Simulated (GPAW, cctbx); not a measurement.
# CsCaF3: deformation density and structure factors from DFT

Aim: compute the bonding part of the density of CsCaF3, find which reflections carry it, and see how it biases an ordinary refinement.

The structure was built from the perovskite structure type, with a starting volume within about 10 % of a database entry's, and then relaxed; it need not be the stable form. All numbers below are calculated.

## Step 1: Relax the structure

The density hangs on the geometry, so cell and atoms are relaxed first, with the symmetry held. The cutoff is set higher than for the density because stress converges slowly with plane waves.

Settings: GPAW 26.7.0, PBE, 900 eV, 3×3×3 k-points, Fermi–Dirac width 0.05 eV, BFGS to 0.03 eV/Å.

```text
cell
1.0
     4.669480711    0.000000000    0.000000000
     0.000000000    4.669480711    0.000000000
     0.000000000    0.000000000    4.669480711
Cs Ca F
1 1 3
Direct
0.000000000 0.000000000 0.000000000
0.500000000 0.500000000 0.500000000
0.000000000 0.500000000 0.500000000
0.500000000 0.000000000 0.500000000
0.500000000 0.500000000 0.000000000
```

```console
$ OMP_NUM_THREADS=1 mpirun -n 4 gpaw python run.py > gpaw.log
```

```text
BFGS:    0      -25.584912        0.390209
BFGS:    1      -25.588342        0.374281
BFGS:    2      -25.609148        0.052179
BFGS:    3      -25.615722        0.005059
cell  4.5583 4.5583 4.5583  90.00 90.00 90.00
volume 94.710 A^3, largest force 0.000 eV/A, largest stress 0.04 GPa
```

After 3 steps the volume has changed by -7.0 % and the energy by -0.031 eV; the largest stress left is 0.04 GPa. It took 15 s on 4 cores of AMD EPYC 9B45 (Zen 5) (shared host), peak memory 1.1 GiB.

Relaxed structure: Pm-3m (no. 221), a = 4.5583 Å, b = 4.5583 Å, c = 4.5583 Å, α = 90.00°, β = 90.00°, γ = 90.00°.

| atom | mult. | x | y | z |
| --- | --- | --- | --- | --- |
| Cs1 | 1 | 0 | 0 | 0 |
| Ca1 | 1 | 1/2 | 1/2 | 1/2 |
| F1 | 3 | 0 | 1/2 | 1/2 |

## Step 2: Density and charge transfer

X-rays see the whole electron density, so the PAW density is rebuilt with its core regions. Subtracting spherical free atoms from the same code cancels the cores and leaves the deformation density Δρ, the part due to bonding.

Settings: PBE, 550 eV, 4×4×4 k-points, Fermi–Dirac width 0.05 eV; primitive cell of 5 atoms.

```console
$ OMP_NUM_THREADS=1 mpirun -n 4 gpaw python run.py > gpaw.log
```

```text
|iter:   1|       0s |  -26.981615 | -0.13 |       |
|iter:   2|       0s |  -26.577159 | -1.58 | -1.14 |
|iter:   3|       0s |  -25.320557 | -0.40 | -1.18 |
...
|iter:   7|       1s |  -25.338722c| -5.35 | -3.15 |
|iter:   8|       1s |  -25.338733c| -6.47 | -3.66 |
|iter:   9|       1s |  -25.338733c| -7.53c| -4.55c|
```

```text
grid (50, 50, 50)  electrons 102.000  moved by bonding 1.147 e
deformation density beyond 0.5 A of the nuclei: max 0.184, min -0.038 e/A^3
atom        x       y       z   Voronoi charge  moment
Cs1    0.0000  0.0000  0.0000      0.287       0.00
Ca2    0.5000  0.5000  0.5000      0.142       0.00
F 3    0.0000  0.5000  0.5000     -0.143       0.00
F 4    0.5000  0.0000  0.5000     -0.143       0.00
F 5    0.5000  0.5000  0.0000     -0.143       0.00
mean inner potential of superposed free atoms 15.462 V
total magnetic moment 0.000 muB
```

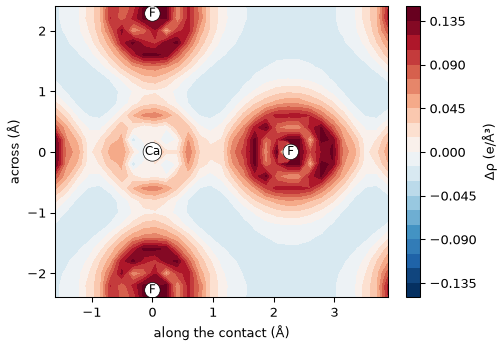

Deformation density in a plane through the shortest contact of the Ca atom at the origin; red gains electrons, blue loses them.

F gains most (-0.14 e) and Cs loses most (+0.29 e), as electronegativity suggests. Such charges fall far short of formal ones, since overlapping free atoms already put density on their neighbours. Along the shortest contact from the Ca atom at the map's origin, Ca–F at 2.28 Å, Δρ is +0.02 e/Å³ at the midpoint and highest, +0.18, 1.67 Å from Ca (points within 0.5 Å of a nucleus left out): little piles up between the atoms, as in an ionic contact (the run has a band gap). At the midpoints of other shortest contacts it is -0.01 (Cs–F, 3.22 Å) and -0.03 (F–F, 3.22 Å) e/Å³. Point values carry grid noise of about 0.01 e/Å³. The run needed 9 iterations, 4.5 s.

## Step 3: From the density to structure factors

The Fourier components of Δρ, added to those of the free atoms, give the static X-ray structure factors; the Mott–Bethe relation turns them into the Fourier components V of the potential that fast electrons feel.

```text
static structure factors of the conventional cell: F in electrons, V (Mott-Bethe) in volts
   h  k  l      d  |F| table  |F| free   |F| DFT   change   |V| free  |V| DFT  change %
   0  1  0  4.5583    24.806    24.826    24.440   -0.386     1.180    1.569     32.9
   0  1  1  3.2232    55.044    55.114    54.929   -0.185     5.473    5.566      1.7
   1  1  1  2.6317    50.632    50.510    51.236    0.727     3.851    3.608     -6.3
   0  2  0  2.2792    75.507    75.407    76.137    0.730     6.685    6.502     -2.7
   0  2  1  2.0385    21.973    22.046    21.828   -0.218     0.795    0.839      5.5
   1  2  1  1.8609    46.545    46.618    46.527   -0.092     3.248    3.264      0.5
   0  2  2  1.6116    63.540    63.504    63.618    0.114     4.839    4.824     -0.3
   1  2  2  1.5194    20.763    20.780    20.779   -0.001     0.583    0.583      0.0
   0  3  0  1.5194    20.763    20.780    20.652   -0.128     0.583    0.597      2.5
   0  3  1  1.4415    41.853    41.881    41.901    0.020     2.425    2.423     -0.1
   1  3  1  1.3744    37.044    36.999    37.007    0.008     2.285    2.285     -0.0
   2  2  2  1.3159    56.063    56.056    56.014   -0.042     3.850    3.853      0.1
   0  3  2  1.2642    19.911    19.881    19.871   -0.009     0.473    0.474      0.2
   1  3  2  1.2183    38.647    38.645    38.629   -0.016     1.965    1.966      0.1
```

The largest X-ray change is +0.73 e on 020, 1.0 % of |F|. For electrons V goes as (Z − F)/g², so a change of F counts against Z − F, which is small at low angle and wherever the atoms' terms cancel: |V| of 010 moves by +32.9 % (1.18 to 1.57 V) against -1.6 % in |F|. The tabulated Hartree–Fock atoms differ from the free DFT atoms by up to 0.12 e, so the choice of reference atom matters too.

## Step 4: The functional ladder

The same geometry is run with other functionals, to see whether the bonding signal is larger than the spread between approximations. Free atoms are LDA for LDA and PBE otherwise; meta-GGAs and hybrids keep PBE cores. Any other changed setting is in the row's label.

```csv
run,ΔF 020 (e),ΔF 111 (e),ΔF 010 (e),q(F) (e),moved (e),time
PBE,+0.730,+0.727,-0.386,-0.143,1.147,4.5 s
LDA,+0.660,+0.663,-0.373,-0.140,1.073,4.5 s
r2SCAN,+0.765,+0.779,-0.398,-0.157,1.219,19 s
```

At the base's settings ΔF(020) spans +0.660 to +0.765 e, a spread of 14 % of the PBE value; over the three listed reflections the spread is at most 16 %, so sign and size hold across the functionals. Times are from shared hosts.

## Step 5: Refining ordinary atoms against data with bonding

Routine crystallography fits spherical atoms. To see the bias, intensities are simulated from tabulated atoms plus the DFT change ΔF, so that bonding alone can misfit (3190 reflections of the full sphere, merged to the counts below, to 0.5 Å, 1.5 % proportional noise plus counting noise, assumed isotropic U as listed, Δρ smeared by the mean U) and refined with cctbx over different ranges.

| range | data | R1 | GooF | U Cs1 (true 0.0052) | U Ca1 (true 0.0075) | U F1 (true 0.0094) | largest shift (Å) | Δρ max, min (e/Å³) |
| --- | --- | --- | --- | --- | --- | --- | --- | --- |
| all data | 113 | 0.0026 | 1.21 | 0.0052 | 0.0075 | 0.0092 | 0.0000 | 0.17, -0.09 |
| low resolution, d > 0.84 | 32 | 0.0035 | 1.67 | 0.0051 | 0.0073 | 0.0093 | 0.0000 | 0.16, -0.08 |
| high order, d < 0.75 | 72 | 0.0019 | 0.97 | 0.0052 | 0.0075 | 0.0092 | 0.0000 | 0.07, -0.07 |
| occupancies free, d > 0.7 | 49 | 0.0021 | 1.27 | 0.0052 | 0.0077 | 0.0100 | 0.0000 | 0.08, -0.06 |

With all data GooF is 1.21, diluted by the many high-angle data; the misfit shows at low resolution; the top residual peak, near noise level, lies 0.00 Å from F and 2.28 Å from Ca, on the atom. No U is off by more than 3 s.u. at low resolution. Symmetry fixes every coordinate, so the shifts are zero by construction. With Cs1 held at 1 and the scale free, the other occupancies refine to Ca1 1.004(0.003) and F1 1.017(0.005), on sites that are all full: they absorb part of the misfit, and only ratios to the fixed site mean anything.

## Step 6: Answer

Bonding moves 1.15 e in the primitive cell of CsCaF3 and changes the structure factors of the conventional cell in the table above by at most 0.73 e (020, 1.0 %), and among reflections above 2 % of the strongest by up to 1.6 % (010). The shortest bond, Ca–F, has Δρ = +0.02 e/Å³ at its midpoint, which with the charge transfer marks a mainly ionic contact. At the base's settings ΔF(020) spans +0.660 to +0.765 e, a spread of 14 % of the PBE value; over the three listed reflections the spread is at most 16 %, so sign and size hold across the functionals. With all data GooF is 1.21, diluted by the many high-angle data. Limits: static density, frozen cores, no spin–orbit coupling.

[Outputs are excerpts: Python notices, other lines and further rows are left out; steps that failed or that the build refused (PBEsol, TPSS) are not shown.]

[Logs are printed without paths, hosts, clocks, repeated set-up lines and the standing remarks that a program may print on its own settings, such as how far it seeks lower states.]
